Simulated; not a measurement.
# 10 H2 in a periodic box: molecular dynamics

Aim: see how the packed molecules move, order and perhaps react. The start is relaxed first. Runs: 300 steps of 0.75 fs under a Langevin thermostat at 400 K; 400 steps of 0.75 fs under a Nosé-Hoover thermostat at 400 K. The molecules were packed at random to 0.139 g/cm³.

Method: DFT PBE+D3(BJ), plane waves, PAW, scalar-relativistic, no spin polarisation.

### 1 The starting structure

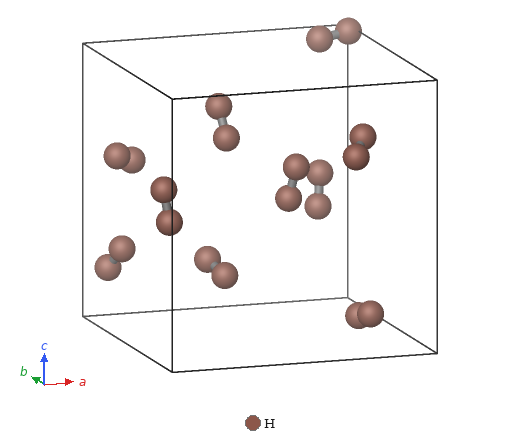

Start, viewed slightly off an axis; hydrogen brown. Each atom of the cell is drawn once.

Its coordinates follow in the input file.

### 2 Preparing the start

Contents of input.yaml:

```yaml
crystal:
  lattice:
    - [6.214465, 0.0, 0.0]
    - [0.0, 6.214465, 0.0]
    - [0.0, 0.0, 6.214465]
  atoms:
    - { symbol: H, position: [0.6857084, 0.0138676, 0.7128162] }
    - { symbol: H, position: [0.7419459, 0.1051863, 0.7635033] }
    - { symbol: H, position: [0.7796379, 0.1311923, 0.1077244] }
    - { symbol: H, position: [0.7736363, 0.2459901, 0.0784601] }
    - { symbol: H, position: [0.580975, 0.3735147, 0.6096639] }
    - { symbol: H, position: [0.5563832, 0.3859915, 0.4942927] }
    - { symbol: H, position: [0.3145239, 0.5761794, 0.2487172] }
    - { symbol: H, position: [0.3428398, 0.467783, 0.2097381] }
    - { symbol: H, position: [0.0278094, 0.683234, 0.2852356] }
    - { symbol: H, position: [0.0020901, 0.7639578, 0.2022107] }
    - { symbol: H, position: [0.7430011, 0.5894334, 0.5323356] }
    - { symbol: H, position: [0.7289137, 0.5682214, 0.4164799] }
    - { symbol: H, position: [0.0443188, 0.2660227, 0.5851818] }
    - { symbol: H, position: [0.0596049, 0.2489151, 0.4688005] }
    - { symbol: H, position: [0.3542801, 0.5687914, 0.8070769] }
    - { symbol: H, position: [0.3653821, 0.5162854, 0.7012903] }
    - { symbol: H, position: [0.0137818, 0.696868, 0.6233882] }
    - { symbol: H, position: [0.0962317, 0.7739044, 0.5868048] }
    - { symbol: H, position: [0.9532927, 0.892121, 0.9750375] }
    - { symbol: H, position: [0.8376558, 0.8714095, 0.9586035] }
basis:
  ecutwfc: 420.0
kpoints:
  mp_grid: { grid: [1, 1, 1] }
hamiltonian:
  xc: pbe
  dispersion: d3bj
scf:
  occupations: { method: fermi_dirac, width: 0.02 }
  lower_state_search: "off"
relax:
  f_tol: 0.3
  max_steps: 15
  adjacent_minimum: "off"
```

On the command line:

```console
$ dft run input.yaml --threads 1 --pin off --max-ram 3072MiB --backend cpu --events-out ev --progress --plain --runs-dir out
```

What it wrote, shortened:

```text
Warning: RAYON_NUM_THREADS=1 ignored (pool sized by the plan → 1); use --threads N
[...]
Pseudopotentials: kind: paw
Pseudopotential: H, paw, valence charge 1, recommended cutoff 420 eV (normal), H.paw
Functional definition: PBE
[...]
Crystal: 20 atoms, lattice volume = 240.000 Å³
Basis set: ecut = 420 eV, 4697 PW (Γ), exchange–correlation on 90×90×90 points (8 copies of the dense FFT grid, shifted against one another)
Bands: 30, of which v1, the nominal top of the filled ones, is band 10 counted from 1 (9 counted from 0)
Symmetry: 1 space group operations
Space group: P1 (ITA 1), of the structure as read, at distance tolerance 6.2e-5 Å
k-points: 1
[...]
SCF iter   1: F=—  HF=-315.988808 eV  |F-HF|=—  |Δ(HF+E_count)|=         —  Δρ=5.62e-3  dr2=8.16e-2  ethr=1.77e-3  ⟨swp⟩=6.0  Hψ=171  notcnv=0  defer=1
[...]
relax step   1: F+E_penalty+E_count = -315.96698567 eV  Δ(F+E_penalty+E_count) = +0.000e0 eV  max|allowed force component| = 9.827e-1 eV/Å  Δτ_max = 0.0000 Å  (6 SCF iters, dr2 threshold 1.00e-4 eV, accepted)
[...]
relax step   4: F+E_penalty+E_count = -317.05304955 eV  Δ(F+E_penalty+E_count) = -2.043e-1 eV  max|allowed force component| = 3.298e-1 eV/Å  Δτ_max = 0.2000 Å  (7 SCF iters, accepted)
[...]
relax step   5: F+E_penalty+E_count = -317.16414577 eV  Δ(F+E_penalty+E_count) = -1.111e-1 eV  max|allowed force component| = 3.709e-1 eV/Å  Δτ_max = 0.2000 Å  (5 SCF iters, dr2 threshold 9.09e-5 eV, accepted)
[...]
SCF iter   4: F=—  HF=-317.233687 eV  |F-HF|=—  |Δ(HF+E_count)|=   3.60e-4  Δρ=1.55e-4  dr2=7.61e-5  ethr=6.16e-6  ⟨swp⟩=1.0  Hψ=18  notcnv=0  defer=12
```

### 3 The output, continued: start relaxed

The log, continued:

```text
SCF iter   5: F=-317.233698 eV  HF=-317.233701 eV  |F-HF|=2.20e-6  |Δ(HF+E_count)|=   1.34e-5  Δρ=5.36e-5  dr2=5.13e-6  ethr=3.81e-7  ⟨swp⟩=4.0  Hψ=61  notcnv=0
SCF 6 converged in 5 iterations: F = -317.233698 eV  dr2 = 5.13e-6
relax step   6: F+E_penalty+E_count = -317.23369848 eV  Δ(F+E_penalty+E_count) = -6.955e-2 eV  max|allowed force component| = 3.035e-1 eV/Å  Δτ_max = 0.2000 Å  (5 SCF iters, dr2 threshold 1.00e-4 eV, accepted)
iter 1 solved again at ethr=2.91e-3 eV; its pass at ethr=3.10e-3 eV (dr2=5.83e-1 eV) is discarded
SCF iter   1: F=—  HF=-317.432666 eV  |F-HF|=—  |Δ(HF+E_count)|=         —  Δρ=2.14e-2  dr2=6.02e-1  ethr=2.91e-3  ⟨swp⟩=1.0  Hψ=132  notcnv=0  defer=11
preconditioner: auto → Resta (q_TF=auto, 1.803 Å⁻¹)  ε∞=1.7  [insulator: Δε(μ)=8.537 eV  Ē_g=13.167 eV  σ=0.020 eV  W_gap=1.00  n_scr=26 (ndim 8)  ℏωp=10.7 eV  f_vac=0.181  D(μ)=0.00/eV (n_scr^D=0)  ε∞_Penn≈1.7]
SCF iter   2: F=—  HF=-317.302408 eV  |F-HF|=—  |Δ(HF+E_count)|=   1.30e-1  Δρ=9.29e-3  dr2=1.02e-1  ethr=2.91e-3  ⟨swp⟩=2.0  Hψ=24  notcnv=0  defer=11
SCF iter   3: F=—  HF=-317.288862 eV  |F-HF|=—  |Δ(HF+E_count)|=   1.35e-2  Δρ=8.14e-4  dr2=9.58e-4  ethr=5.11e-4  ⟨swp⟩=3.0  Hψ=36  notcnv=0  defer=11
SCF iter   4: F=—  HF=-317.289077 eV  |F-HF|=—  |Δ(HF+E_count)|=   2.15e-4  Δρ=1.45e-4  dr2=3.80e-5  ethr=4.79e-6  ⟨swp⟩=2.0  Hψ=28  notcnv=0  defer=12
SCF iter   5: F=—  HF=-317.289097 eV  |F-HF|=—  |Δ(HF+E_count)|=   2.00e-5  Δρ=1.96e-5  dr2=1.48e-6  ethr=1.90e-7  ⟨swp⟩=2.0  Hψ=39  notcnv=0  defer=12
SCF iter   6: F=-317.289097 eV  HF=-317.289097 eV  |F-HF|=6.91e-9  |Δ(HF+E_count)|=   2.37e-8  Δρ=3.50e-6  dr2=3.03e-8  ethr=5.00e-10  ⟨swp⟩=4.0  Hψ=64  notcnv=0
SCF 7 converged in 6 iterations: F = -317.289097 eV  dr2 = 3.03e-8
relax step   7: F+E_penalty+E_count = -317.28909708 eV  Δ(F+E_penalty+E_count) = -5.540e-2 eV  max|allowed force component| = 2.197e-1 eV/Å  Δτ_max = 0.2000 Å  (6 SCF iters, accepted)
iter 1 solved again at ethr=1.78e-3 eV; its pass at ethr=3.10e-3 eV (dr2=3.56e-1 eV) is discarded
SCF iter   1: F=—  HF=-317.426291 eV  |F-HF|=—  |Δ(HF+E_count)|=         —  Δρ=1.69e-2  dr2=3.69e-1  ethr=1.78e-3  ⟨swp⟩=1.0  Hψ=151  notcnv=0  defer=3
preconditioner: auto → Resta (q_TF=auto, 1.803 Å⁻¹)  ε∞=1.7  [insulator: Δε(μ)=8.745 eV  Ē_g=13.177 eV  σ=0.020 eV  W_gap=1.00  n_scr=26 (ndim 8)  ℏωp=10.7 eV  f_vac=0.177  D(μ)=0.00/eV (n_scr^D=0)  ε∞_Penn≈1.7]
SCF iter   2: F=—  HF=-317.350314 eV  |F-HF|=—  |Δ(HF+E_count)|=   7.60e-2  Δρ=7.27e-3  dr2=6.15e-2  ethr=1.78e-3  ⟨swp⟩=1.0  Hψ=18  notcnv=0  defer=3
SCF iter   3: F=—  HF=-317.339778 eV  |F-HF|=—  |Δ(HF+E_count)|=   1.05e-2  Δρ=9.27e-4  dr2=9.60e-4  ethr=3.07e-4  ⟨swp⟩=3.0  Hψ=34  notcnv=0  defer=10
SCF iter   4: F=—  HF=-317.339890 eV  |F-HF|=—  |Δ(HF+E_count)|=   1.11e-4  Δρ=1.51e-4  dr2=5.45e-5  ethr=4.80e-6  ⟨swp⟩=2.0  Hψ=28  notcnv=0  defer=12
SCF iter   5: F=—  HF=-317.339900 eV  |F-HF|=—  |Δ(HF+E_count)|=   1.07e-5  Δρ=2.13e-5  dr2=1.01e-6  ethr=2.72e-7  ⟨swp⟩=2.0  Hψ=40  notcnv=0  defer=12
SCF iter   6: F=-317.339900 eV  HF=-317.339900 eV  |F-HF|=8.58e-9  |Δ(HF+E_count)|=   1.43e-7  Δρ=4.96e-6  dr2=4.59e-8  ethr=5.00e-10  ⟨swp⟩=4.0  Hψ=64  notcnv=0
SCF 8 converged in 6 iterations: F = -317.339900 eV  dr2 = 4.59e-8
relax step   8: F+E_penalty+E_count = -317.33990019 eV  Δ(F+E_penalty+E_count) = -5.080e-2 eV  max|allowed force component| = 9.427e-2 eV/Å  Δτ_max = 0.1930 Å  (6 SCF iters, accepted)
iter 1 solved again at ethr=2.19e-3 eV; its pass at ethr=3.10e-3 eV (dr2=4.38e-1 eV) is discarded
SCF iter   1: F=—  HF=-317.488688 eV  |F-HF|=—  |Δ(HF+E_count)|=         —  Δρ=1.80e-2  dr2=4.54e-1  ethr=2.19e-3  ⟨swp⟩=1.0  Hψ=131  notcnv=0  defer=11
preconditioner: auto → Resta (q_TF=auto, 1.803 Å⁻¹)  ε∞=1.7  [insulator: Δε(μ)=8.887 eV  Ē_g=13.186 eV  σ=0.020 eV  W_gap=1.00  n_scr=26 (ndim 8)  ℏωp=10.7 eV  f_vac=0.179  D(μ)=0.00/eV (n_scr^D=0)  ε∞_Penn≈1.7]
SCF iter   2: F=—  HF=-317.381817 eV  |F-HF|=—  |Δ(HF+E_count)|=   1.07e-1  Δρ=7.15e-3  dr2=6.22e-2  ethr=2.19e-3  ⟨swp⟩=2.0  Hψ=28  notcnv=0  defer=11
SCF iter   3: F=—  HF=-317.374145 eV  |F-HF|=—  |Δ(HF+E_count)|=   7.67e-3  Δρ=8.82e-4  dr2=1.01e-3  ethr=3.11e-4  ⟨swp⟩=3.0  Hψ=38  notcnv=0  defer=11
SCF iter   4: F=—  HF=-317.374508 eV  |F-HF|=—  |Δ(HF+E_count)|=   3.63e-4  Δρ=9.50e-5  dr2=2.14e-5  ethr=5.04e-6  ⟨swp⟩=2.0  Hψ=29  notcnv=0  defer=11
SCF iter   5: F=—  HF=-317.374522 eV  |F-HF|=—  |Δ(HF+E_count)|=   1.39e-5  Δρ=1.55e-5  dr2=6.83e-7  ethr=1.07e-7  ⟨swp⟩=2.0  Hψ=39  notcnv=0  defer=11
SCF iter   6: F=-317.374522 eV  HF=-317.374522 eV  |F-HF|=3.69e-9  |Δ(HF+E_count)|=   9.56e-8  Δρ=2.36e-6  dr2=1.12e-8  ethr=5.00e-10  ⟨swp⟩=4.0  Hψ=64  notcnv=0
SCF 9 converged in 6 iterations: F = -317.374522 eV  dr2 = 1.12e-8
relax step   9: F+E_penalty+E_count = -317.37452215 eV  Δ(F+E_penalty+E_count) = -3.462e-2 eV  max|allowed force component| = 1.094e-1 eV/Å  Δτ_max = 0.1951 Å  (6 SCF iters, accepted)
SCF iter   1: F=—  HF=-317.577255 eV  |F-HF|=—  |Δ(HF+E_count)|=         —  Δρ=2.34e-2  dr2=7.06e-1  ethr=3.10e-3  ⟨swp⟩=3.0  Hψ=93  notcnv=0  defer=11
preconditioner: auto → Resta (q_TF=auto, 1.803 Å⁻¹)  ε∞=1.7  [insulator: Δε(μ)=8.981 eV  Ē_g=13.189 eV  σ=0.020 eV  W_gap=1.00  n_scr=26 (ndim 8)  ℏωp=10.7 eV  f_vac=0.172  D(μ)=0.00/eV (n_scr^D=0)  ε∞_Penn≈1.7]
SCF iter   2: F=—  HF=-317.427074 eV  |F-HF|=—  |Δ(HF+E_count)|=   1.50e-1  Δρ=1.04e-2  dr2=1.27e-1  ethr=3.10e-3  ⟨swp⟩=1.0  Hψ=38  notcnv=0  defer=11
SCF iter   3: F=—  HF=-317.407621 eV  |F-HF|=—  |Δ(HF+E_count)|=   1.95e-2  Δρ=8.46e-4  dr2=8.51e-4  ethr=6.34e-4  ⟨swp⟩=3.0  Hψ=36  notcnv=0  defer=12
SCF iter   4: F=—  HF=-317.407927 eV  |F-HF|=—  |Δ(HF+E_count)|=   3.06e-4  Δρ=1.55e-4  dr2=6.29e-5  ethr=4.26e-6  ⟨swp⟩=2.0  Hψ=28  notcnv=0  defer=12
SCF iter   5: F=—  HF=-317.407950 eV  |F-HF|=—  |Δ(HF+E_count)|=   2.30e-5  Δρ=2.71e-5  dr2=1.57e-6  ethr=3.15e-7  ⟨swp⟩=2.0  Hψ=40  notcnv=0  defer=12
SCF iter   6: F=-317.407950 eV  HF=-317.407950 eV  |F-HF|=4.41e-9  |Δ(HF+E_count)|=   8.82e-8  Δρ=5.37e-6  dr2=5.51e-8  ethr=5.00e-10  ⟨swp⟩=5.0  Hψ=65  notcnv=0
SCF 10 converged in 6 iterations: F = -317.407950 eV  dr2 = 5.51e-8
relax step  10: F+E_penalty+E_count = -317.40795038 eV  Δ(F+E_penalty+E_count) = -3.343e-2 eV  max|allowed force component| = 1.501e-1 eV/Å  Δτ_max = 0.1968 Å  (6 SCF iters, accepted)
SCF converged after 6 iterations
Free energy (F): -317.407950 eV
Harris-Foulkes:  -317.407950 eV  (|F-HF|=4.41e-9)
Internal energy: -317.407950 eV  (E = F + TS)
E sigma→0 (E₀):  -317.407950 eV
Fermi energy:    -3.245405 eV
--- Per-component energies (eV) ---
  E_band       = -176.291313
  E_kinetic    = 271.689459
  E_local      = -496.851441  (includes V_loc(G=0)·N_el)
  E_nonlocal   = 33.951432
  E_hartree    = 128.527144
  E_xc         = -177.327767
  E_vxc        = -227.925404  (∫ρ·V_xc dr)
  E_paw        = -11.463561  (= ΣΔE_a)
  E_vpaw       = -14.184645  (= ΣTr[D̂ρ^β])
  E_aug_tail   = -0.025318  (compensation charges beyond the density's cutoff)
  E_ewald      = -65.525059
  E_disp       = -0.382840  (pairwise vdW)
  E_smearing   = -0.000000  (= −TS)
  E_closure    = 0.000000  (closes the sum)
  Σ components = -317.407950   (vs F -317.407950, Δ=0.00e0)
--- Forces (eV/Å), atoms counted from 1 ---
  atom   1  H      0.08905415     0.07320749     0.11104901
  atom   2  H     -0.02947851    -0.07506451    -0.02962814
  atom   3  H     -0.00769364     0.04364698    -0.00426428
  atom   4  H      0.00336622    -0.04842566     0.00614157
  atom   5  H     -0.01332130     0.05196831    -0.12254556
  atom   6  H     -0.00682627    -0.03040978     0.00223489
  atom   7  H      0.00452227    -0.02099149     0.04507654
  atom   8  H     -0.01266002     0.02647749     0.07215563
  atom   9  H     -0.05585825     0.06674599    -0.15005951
  atom  10  H      0.05033295    -0.04645789     0.12374028
  atom  11  H     -0.01384528    -0.00006205     0.00404823
  atom  12  H     -0.02347773    -0.00531265    -0.00215125
  atom  13  H     -0.00833632    -0.00093192    -0.00417614
  atom  14  H     -0.01360355     0.00890871     0.04283560
  atom  15  H      0.00818767    -0.01068921    -0.05640249
  atom  16  H      0.01166187    -0.00166723    -0.00116748
  atom  17  H      0.04212132     0.02073526    -0.00352112
  atom  18  H     -0.06434757    -0.03347288     0.03179473
  atom  19  H     -0.04042989    -0.02124284    -0.03337884
  atom  20  H      0.08078877     0.00321649    -0.03166329
  max |Σ_I F_I| component: 1.79e-4 eV/Å
--- Relaxed structure (10 steps of the walk, 10 accepted, 0 SCFs on fresh bases) ---
  F+E_penalty+E_count = -317.40795038 eV   max|allowed force component| = 1.501e-1 eV/Å
  atoms:
    - { symbol: H, position: [0.5529791202775919, -0.03852732637270078, 0.7125722054676222] }
    - { symbol: H, position: [0.6200505012273283, 0.03714938980383613, 0.7792576190410682] }
    - { symbol: H, position: [0.7511914420632521, 0.18290314286470702, 0.14486603877632256] }
    - { symbol: H, position: [0.7485177039500974, 0.2971468343812238, 0.10547116654568682] }
    - { symbol: H, position: [0.44650602081517676, 0.2381273514699491, 0.5448201722769849] }
    - { symbol: H, position: [0.4356507939176157, 0.3026672124873221, 0.4430542571547362] }
    - { symbol: H, position: [0.3678509779059603, 0.5791469537267286, 0.190455683057611] }
    - { symbol: H, position: [0.41287747480810955, 0.4739822218195963, 0.15175254038549527] }
    - { symbol: H, position: [0.06438856747297035, 0.7242571422709657, 0.33504919789002063] }
    - { symbol: H, position: [0.022944339447630163, 0.7606150183133764, 0.22737689075989712] }
    - { symbol: H, position: [0.6833699879424862, 0.6625715661418725, 0.5341474817671938] }
    - { symbol: H, position: [0.6851507777928465, 0.6304706103908418, 0.41785424321286374] }
    - { symbol: H, position: [-0.007159479985934658, 0.28260988231963546, 0.6171968709843659] }
    - { symbol: H, position: [-0.005406213880051248, 0.2787803552109591, 0.4967356234915551] }
    - { symbol: H, position: [0.46185089997667483, 0.5310910977329686, 0.8574123387320179] }
    - { symbol: H, position: [0.47825249326643204, 0.4812055646863865, 0.7486273968101527] }
    - { symbol: H, position: [0.19303478370685262, 0.8125711147500316, 0.6632319886454733] }
    - { symbol: H, position: [0.2663299457324959, 0.8810683082623093, 0.5956420710833226] }
    - { symbol: H, position: [0.9715468083692976, 0.819557035084432, 0.8977871550132347] }
    - { symbol: H, position: [0.8520856551931684, 0.8014755246555589, 0.9040502589043754] }
```

Wall time 6.2 s (1 thread of Arm Neoverse V2, shared host); peak memory 0.28 GiB.

Step by step:

```csv
step,energy from step 1 (eV/cell),largest force component (eV/Å)
1,0.0000,0.9827
2,-0.5479,0.3942
3,-0.8818,0.3604
4,-1.0861,0.3298
5,-1.1972,0.3709
6,-1.2667,0.3035
7,-1.3221,0.2197
8,-1.3729,0.0943
9,-1.4075,0.1094
10,-1.4410,0.1501
```

Step 1 is the start.

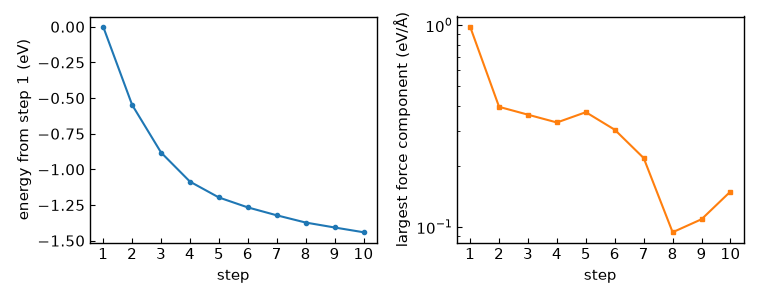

Energy and largest force along the relaxation.

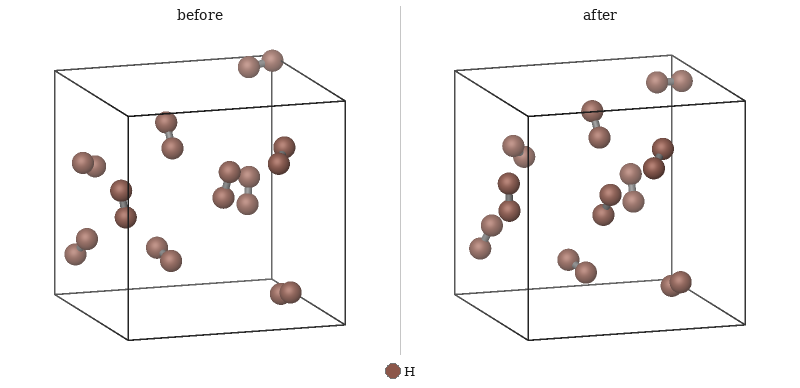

The structure before (left) and after (right), drawn at the same scale. Each atom of the cell is drawn once.

The atom that moved most is H17, by 1.35 Å.

### 4 Run 1

300 steps of 0.75 fs under a Langevin thermostat at 400 K, from the relaxed start. H is given a mass of 2.014 u.

Contents of input.yaml:

```yaml
crystal:
  lattice:
    - [6.214465, 0.0, 0.0]
    - [0.0, 6.214465, 0.0]
    - [0.0, 0.0, 6.214465]
  atoms:
    - { symbol: H, position: [0.55297912, -0.03852733, 0.71257221] }
    - { symbol: H, position: [0.6200505, 0.03714939, 0.77925762] }
    - { symbol: H, position: [0.75119144, 0.18290314, 0.14486604] }
    - { symbol: H, position: [0.7485177, 0.29714683, 0.10547117] }
    - { symbol: H, position: [0.44650602, 0.23812735, 0.54482017] }
    - { symbol: H, position: [0.43565079, 0.30266721, 0.44305426] }
    - { symbol: H, position: [0.36785098, 0.57914695, 0.19045568] }
    - { symbol: H, position: [0.41287747, 0.47398222, 0.15175254] }
    - { symbol: H, position: [0.06438857, 0.72425714, 0.3350492] }
    - { symbol: H, position: [0.02294434, 0.76061502, 0.22737689] }
    - { symbol: H, position: [0.68336999, 0.66257157, 0.53414748] }
    - { symbol: H, position: [0.68515078, 0.63047061, 0.41785424] }
    - { symbol: H, position: [-0.00715948, 0.28260988, 0.61719687] }
    - { symbol: H, position: [-0.00540621, 0.27878036, 0.49673562] }
    - { symbol: H, position: [0.4618509, 0.5310911, 0.85741234] }
    - { symbol: H, position: [0.47825249, 0.48120556, 0.7486274] }
    - { symbol: H, position: [0.19303478, 0.81257111, 0.66323199] }
    - { symbol: H, position: [0.26632995, 0.88106831, 0.59564207] }
    - { symbol: H, position: [0.97154681, 0.81955704, 0.89778716] }
    - { symbol: H, position: [0.85208566, 0.80147552, 0.90405026] }
basis:
  ecutwfc: 420.0
kpoints:
  mp_grid: { grid: [1, 1, 1] }
hamiltonian:
  xc: pbe
  dispersion: d3bj
scf:
  occupations: { method: fermi_dirac, width: 0.02 }
  lower_state_search: "off"
md:
  timestep: 0.75
  n_steps: 300
  ensemble: nvt_langevin
  temperature: 400.0
  initial_velocities: maxwell_boltzmann
  seed: 513332
  friction: 0.02
  masses: [{ species: H, mass: 2.014 }]
```

On the command line:

```console
$ dft run input.yaml --threads 1 --pin off --max-ram 3072MiB --backend cpu --events-out ev --progress --plain --runs-dir out
```

What it wrote, shortened:

```text
Warning: md: disabling space-group detection — thermal motion breaks the input geometry's symmetry, so no spatial operation reduces the k-mesh or symmetrises the density; time reversal is kept, so that k and −k are solved as one point where they differ and the mesh holds both, and exact [...]
Warning: RAYON_NUM_THREADS=1 ignored (pool sized by the plan → 1); use --threads N
[...]
Pseudopotentials: kind: paw
Pseudopotential: H, paw, valence charge 1, recommended cutoff 420 eV (normal), H.paw
Functional definition: PBE
[...]
Crystal: 20 atoms, lattice volume = 240.000 Å³
[...]
md step     0: t =     0.00 fs  T =   380.0 K  F+E_penalty+E_count = -317.40795038 eV  E_kin = 0.982376 eV  (6 SCF iters)
[...]
md step     2: t =     1.50 fs  T =   380.0 K  F+E_penalty+E_count = -317.37491971 eV  E_kin = 0.982445 eV  (6 SCF iters)
[...]
md step     4: t =     3.00 fs  T =   372.1 K  F+E_penalty+E_count = -317.35040197 eV  E_kin = 0.962081 eV  (6 SCF iters)
[...]
md step     6: t =     4.50 fs  T =   389.2 K  F+E_penalty+E_count = -317.37306844 eV  E_kin = 1.006284 eV  (5 SCF iters)
[...]
md step     8: t =     6.00 fs  T =   353.9 K  F+E_penalty+E_count = -317.35191350 eV  E_kin = 0.914919 eV  (5 SCF iters)
md step     9: t =     6.75 fs  T =   343.5 K  F+E_penalty+E_count = -317.32935588 eV  E_kin = 0.888054 eV  (5 SCF iters)
```

### 5 More of the same log: dynamics from the start

Output, continued, shortened:

```text
md step    10: t =     7.50 fs  T =   326.4 K  F+E_penalty+E_count = -317.31120012 eV  E_kin = 0.843699 eV  (6 SCF iters)
[...]
md step    24: t =    18.00 fs  T =   300.0 K  F+E_penalty+E_count = -317.26386652 eV  E_kin = 0.775561 eV  (5 SCF iters)
[...]
md step    38: t =    28.50 fs  T =   414.3 K  F+E_penalty+E_count = -317.16538197 eV  E_kin = 1.071104 eV  (5 SCF iters)
[...]
  atom   3  H     -1.44929463     1.33270018    -0.59677533
  atom   4  H      1.47733709    -1.27852077     0.60429352
  atom   5  H     -0.03984106    -0.17961075     0.35307877
  atom   6  H     -0.05250827     0.31607141    -0.28002724
  atom   7  H      0.23979887    -0.57039281     1.26295220
  atom   8  H     -0.18549908     0.61672742    -1.25331807
[...]
--- MD trajectory: 300 steps, t = 0.0 → 225.0 fs ---
  final state: T = 274.7 K   F+E_penalty+E_count = -317.06660371 eV   E_kin = 0.710224 eV
```

Wall time 2.5 min (1 thread of Arm Neoverse V2, shared host); peak memory 0.28 GiB.

[end of part 1 of 3]
